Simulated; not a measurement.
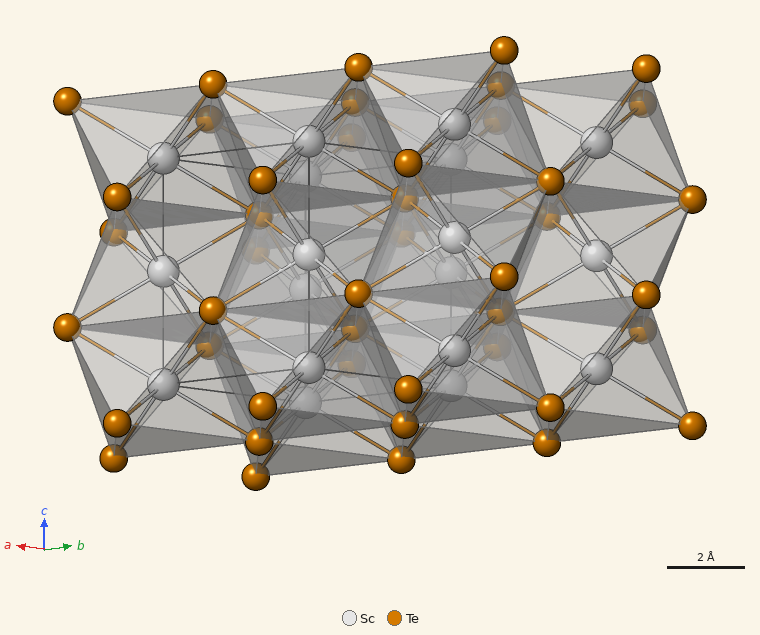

Figure 1. The structure as given in the input (polyhedral view of the cell of the calculation, repeated 1 × 2 × 1, seen at an oblique angle; polyhedra are completed across the faces of the cell).

# Single-point calculation of ScTe

ScTe (P6₃/mmc, 4 atoms in the cell), computed with DFT, PBE, plane waves, PAW, spin-orbit coupling.

The structure was built on a prototype by a generator; it need not be a known phase.

## Log
```
Engine: dft, aarch64-unknown-linux-gnu
Pseudopotentials: kind: paw_fr
Pseudopotential: Sc, paw_fr, valence charge 11, recommended cutoff 420 eV (normal), Sc.paw#standard-fr
Pseudopotential: Te, paw_fr, valence charge 16, recommended cutoff 420 eV (normal), Te.paw#standard-fr
Functional definition: PBE
  parameter kappa = 0.804
  parameter beta = 0.06672455060314922
  exchange = pbe_x(kappa = kappa, mu = beta*pi^2/3)
  correlation = pbe_c(beta = beta)
non-collinear run that drives no moment, with spin-orbit: no starting moment large enough to seed its density (crystal.atoms[].spin), no starting occupations that ask for one, no magnetisation constraint and no magnetic field, so the semilocal B_xc is pinned to zero
Crystal: 4 atoms, lattice volume = 99.102 Å³
Basis set: ecut = 420 eV, 1947 PW (Γ), exchange–correlation on 60×60×90 points (8 copies of the dense FFT grid, shifted against one another)
Bands: 66, of which v1, the nominal top of the filled ones, is band 54 counted from 1 (53 counted from 0)
Symmetry: 24 space group operations + 24 with time reversal
Magnetic group: BNS 194.264 (UNI 1494), of the structure as read, at distance tolerance 4.6e-5 Å
k-points: 30 of 256
Projection manifold: j_resolved (fully-relativistic pseudo-atomic orbitals)
Non-local potential: Sc, projectors of the file, l = 0: 3, l = 1: 4, l = 2: 6, l = 3: 2
Non-local potential: Te, projectors of the file, l = 0: 2, l = 1: 4, l = 2: 4, l = 3: 4
PAW form: soft (Blöchl's): semilocal exchange-correlation on the pseudo side does not see the compensation charge
PAW one-centre angular grid: Sc, 590 points (default); XC on 183 of its mesh's 2593 points in the sphere
PAW one-centre angular grid: Te, 590 points (default); XC on 64 Gauss nodes
Initial density: superposition of atomic densities (chi_scale 0.1, normalization cell, long waves kept (reshape's long-wave potential 0.00 eV rms))
Initial wavefunctions: pseudopotential atomic-orbital guess
Functional: x = pbe(κ = 0.804, μ = 0.2195149727645171), c = pbe(β = 0.06672455060314922)
SCF iter   1: F=—  HF=-18243.424676 eV  |F-HF|=—  |Δ(HF+E_count)|=         —  Δρ=6.42e-2  dr2=8.80e0  dr2_m=0.00e0 (ungated)  ethr=3.10e-3  |M|=0.00e0 ∫|m|=0.00e0 μB  |m|>n=0.0e0 m-floor=0.0e0 τ_xc=0.0e0  β_m=0.30  ⟨swp⟩=6.9  Hψ=4540  notcnv=0
preconditioner: auto → Kerker (q_TF=auto, 2.466 Å⁻¹)  [metal: Δε(μ)=0.021 eV  Ē_g=5.538 eV  σ=0.050 eV  W_gap=0.22  n_scr=22 (ndim 8)  ℏωp=15.8 eV  f_vac=0.000  D(μ)=5.04/eV (n_scr^D=40)]
spin=Noncollinear: Kerker preconditioning applied to the charge; magnetization (m_x, m_y, m_z) channels mix plain (no charge-response kernel on spin).
SCF iter   2: F=—  HF=-18242.119995 eV  |F-HF|=—  |Δ(HF+E_count)|=    1.30e0  Δρ=3.52e-2  dr2=2.90e0  dr2_m=0.00e0 (ungated)  ethr=3.10e-3  |M|=0.00e0 ∫|m|=0.00e0 μB  |m|>n=0.0e0 m-floor=0.0e0 τ_xc=0.0e0  β_m=0.30  ⟨swp⟩=3.3  Hψ=1593  notcnv=0  defer=138  κ⁻¹=1.0e0(r=1)
preconditioner: auto → Resta (q_TF=auto, 2.466 Å⁻¹)  ε∞=7.8  [insulator: Δε(μ)=0.072 eV  Ē_g=6.049 eV  σ=0.050 eV  W_gap=0.69  n_scr=22 (ndim 8)  ℏωp=15.8 eV  f_vac=0.000  D(μ)=2.90/eV (n_scr^D=22)  ε∞_Penn≈7.8]
spin=Noncollinear: Resta preconditioning applied to the charge; magnetization (m_x, m_y, m_z) channels mix plain (no charge-response kernel on spin).
SCF iter   3: F=—  HF=-18241.482496 eV  |F-HF|=—  |Δ(HF+E_count)|=   6.37e-1  Δρ=1.40e-2  dr2=3.28e-1  dr2_m=0.00e0 (ungated)  ethr=3.10e-3  |M|=0.00e0 ∫|m|=0.00e0 μB  |m|>n=0.0e0 m-floor=0.0e0 τ_xc=0.0e0  β_m=0.30  ⟨swp⟩=3.2  Hψ=1381  notcnv=0  defer=138  κ⁻¹=1.1e-3(r=2)
SCF iter   4: F=—  HF=-18241.415607 eV  |F-HF|=—  |Δ(HF+E_count)|=   6.69e-2  Δρ=8.03e-3  dr2=9.21e-2  dr2_m=0.00e0 (ungated)  ethr=6.08e-4  |M|=0.00e0 ∫|m|=0.00e0 μB  |m|>n=0.0e0 m-floor=0.0e0 τ_xc=0.0e0  β_m=0.30  ⟨swp⟩=3.3  Hψ=1585  notcnv=0  defer=130  κ⁻¹=1.9e-5(r=3)
SCF iter   5: F=—  HF=-18241.399965 eV  |F-HF|=—  |Δ(HF+E_count)|=   1.56e-2  Δρ=4.37e-3  dr2=1.93e-2  dr2_m=0.00e0 (ungated)  ethr=1.71e-4  |M|=0.00e0 ∫|m|=0.00e0 μB  |m|>n=0.0e0 m-floor=0.0e0 τ_xc=0.0e0  β_m=0.30  ⟨swp⟩=3.3  Hψ=1967  notcnv=0  defer=132  κ⁻¹=4.4e-6(r=4)
SCF iter   6: F=—  HF=-18241.395111 eV  |F-HF|=—  |Δ(HF+E_count)|=   4.85e-3  Δρ=1.02e-3  dr2=1.11e-3  dr2_m=0.00e0 (ungated)  ethr=3.57e-5  |M|=0.00e0 ∫|m|=0.00e0 μB  |m|>n=0.0e0 m-floor=0.0e0 τ_xc=0.0e0  β_m=0.30  ⟨swp⟩=2.1  Hψ=1846  notcnv=0  defer=128  κ⁻¹=1.1e-6(r=5)
SCF iter   7: F=—  HF=-18241.395028 eV  |F-HF|=—  |Δ(HF+E_count)|=   8.31e-5  Δρ=8.31e-4  dr2=8.56e-4  dr2_m=0.00e0 (ungated)  ethr=2.06e-6  |M|=0.00e0 ∫|m|=0.00e0 μB  |m|>n=0.0e0 m-floor=0.0e0 τ_xc=0.0e0  β_m=0.30  ⟨swp⟩=1.0  Hψ=928  notcnv=0  defer=128  κ⁻¹=9.0e-7(r=6)
SCF iter   8: F=—  HF=-18241.395003 eV  |F-HF|=—  |Δ(HF+E_count)|=   2.57e-5  Δρ=1.68e-4  dr2=1.66e-5  dr2_m=0.00e0 (ungated)  ethr=1.58e-6  |M|=0.00e0 ∫|m|=0.00e0 μB  |m|>n=0.0e0 m-floor=0.0e0 τ_xc=0.0e0  β_m=0.30  ⟨swp⟩=2.0  Hψ=1212  notcnv=0  defer=128  κ⁻¹=2.0e-9(r=7)
SCF iter   9: F=—  HF=-18241.395076 eV  |F-HF|=—  |Δ(HF+E_count)|=   7.30e-5  Δρ=9.33e-5  dr2=4.97e-6  dr2_m=0.00e0 (ungated)  ethr=3.08e-8  |M|=0.00e0 ∫|m|=0.00e0 μB  |m|>n=0.0e0 m-floor=0.0e0 τ_xc=0.0e0  β_m=0.30  ⟨swp⟩=2.0  Hψ=1751  notcnv=0  defer=128  κ⁻¹=6.7e-10(r=7)
SCF iter  10: F=—  HF=-18241.395073 eV  |F-HF|=—  |Δ(HF+E_count)|=   2.74e-6  Δρ=5.59e-5  dr2=3.36e-6  dr2_m=0.00e0 (ungated)  ethr=9.21e-9  |M|=0.00e0 ∫|m|=0.00e0 μB  |m|>n=0.0e0 m-floor=0.0e0 τ_xc=0.0e0  β_m=0.30  ⟨swp⟩=2.1  Hψ=1400  notcnv=0  defer=128  κ⁻¹=5.8e-9(r=7)
SCF iter  11: F=-18241.395072 eV  HF=-18241.395072 eV  |F-HF|=1.35e-9  |Δ(HF+E_count)|=   6.75e-7  Δρ=1.10e-5  dr2=6.58e-8  dr2_m=0.00e0 (ungated)  ethr=1.85e-10  |M|=0.00e0 ∫|m|=0.00e0 μB  |m|>n=0.0e0 m-floor=0.0e0 τ_xc=0.0e0  ⟨swp⟩=12.1  Hψ=5276  notcnv=0
SCF 1 converged in 11 iterations: F = -18241.395072 eV  dr2 = 6.58e-8
  greatest PAW one-centre occupation: 0.998 electrons in one spin orbital (limit 2), on the Sc atom at site 1 (counted from 0), in its partial waves of l = 0
```

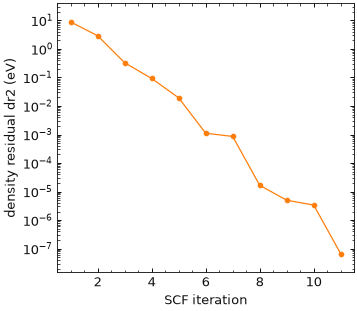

Figure 2. Convergence of the self-consistent field: density residual dr2 against the SCF iteration. The residual falls at every step.

```
SCF converged after 11 iterations
Stability not checked: this state was not tested for a lower state beside it, because the mixer in use, unlike msr1, does not test its closes by its own steps (another_mixer; see scf.mixing.algorithm and scf.lower_state_search)
Magnetization: |M| = 0.0000 μB,  M = (+0.0000, +0.0000, +0.0000) μB
Absolute magnetization: 0.0000 μB (∫|m|)
  site 0: m = (+0.0000, +0.0000, +0.0000) μB, |m| = 0.0000 μB  (R = 1.21 Å)
  site 1: m = (+0.0000, +0.0000, +0.0000) μB, |m| = 0.0000 μB  (R = 1.21 Å)
  site 2: m = (+0.0000, +0.0000, +0.0000) μB, |m| = 0.0000 μB  (R = 1.21 Å)
  site 3: m = (+0.0000, +0.0000, +0.0000) μB, |m| = 0.0000 μB  (R = 1.21 Å)
Free energy (F): -18241.395072 eV
Harris-Foulkes:  -18241.395072 eV  (|F-HF|=1.35e-9)
Internal energy: -18241.391597 eV  (E = F + TS)
E sigma→0 (E₀):  -18241.393334 eV
Entropy (-TS):   -0.003476 eV (-0.869 meV/atom)
Fermi energy:    12.175594 eV
--- Per-component energies (eV) ---
  E_band       = -742.524303
  E_kinetic    = 892.674944
  E_local      = -3862.642973  (includes V_loc(G=0)·N_el)
  E_nonlocal   = -450.273822
  E_hartree    = 2073.931740
  E_xc         = -461.793905
  E_vxc        = -472.814054  (∫ρ·V_xc dr)
  E_paw        = -11244.863636  (= ΣΔE_a)
  E_vpaw       = -997.330277  (= ΣTr[D̂ρ^β])
  E_aug_tail   = -0.000334  (compensation charges beyond the density's cutoff)
  E_ewald      = -5188.423611
  E_smearing   = -0.003476  (= −TS)
  E_closure    = 0.000000  (closes the sum)
  Σ components = -18241.395072   (vs F -18241.395072, Δ=0.00e0)
--- Forces (eV/Å), atoms counted from 1 ---
  atom   1  Sc     0.00000000     0.00000000     0.00000000
  atom   2  Sc     0.00000000    -0.00000000     0.00000000
  atom   3  Te    -0.00000000     0.00000000     0.00000000
  atom   4  Te     0.00000000    -0.00000000     0.00000000
  max |Σ_I F_I| component: 1.50e-17 eV/Å
--- Stress (GPa, compression-positive) ---
        1.905070      -0.000000       0.000000
       -0.000000       1.905070       0.000000
        0.000000       0.000000       9.891244
  P = ⅓ Tr σ = 4.5671 GPa (45.671 kbar)
```

This output came from the following input.

## The input
```yaml
crystal:
  lattice:
    - [4.346326507242, 1.077349264044e-10, 0.0]
    - [-2.173163253714, 3.76402916836, 0.0]
    - [0.0, 0.0, 6.0577150878]
  atoms:
    - { symbol: Sc, position: [0.0, 0.0, 0.0] }
    - { symbol: Sc, position: [0.0, 0.0, 0.5] }
    - { symbol: Te, position: [0.3333333333333, 0.6666666666667, 0.25] }
    - { symbol: Te, position: [0.6666666666667, 0.3333333333333, 0.75] }
basis:
  ecutwfc: 420
  ecutrho_ratio: 4
kpoints:
  mp_grid: { grid: [8, 8, 4] }
hamiltonian:
  xc: pbe
scf:
  occupations: { method: gaussian, width: 0.05 }
  mixing: { algorithm: anderson, beta: 0.3 }
output:
  forces: true
  stress: true
magnetization:
  noncollinear: true
  spin_orbit: true
```

Command:
```bash
dft run input.yaml --threads 8 --pin off --max-ram 15360MiB --backend cpu --events-out ev --progress --plain --runs-dir out
```

## Key numbers

```csv
quantity,value
outcome,converged
space group (tolerance 0.01 Å),P6₃/mmc (194)
electrons treated,54
free energy,−18241.3951 eV
Fermi energy,12.176 eV
net moment of the cell,0.00 μB
integrated absolute moment,0.00 μB
pressure,4.57 GPa
largest force (length of the vector),under 0.001 eV/Å
hardware,"8 threads of Arm Neoverse N1, 24 GiB of memory available, shared host"
wall time,9.9 s (CPU time 74 s)
peak memory,1.2 GiB
```

Settings chosen away from the usual ones: scf.mixing.algorithm = "anderson", scf.mixing.beta = 0.3.
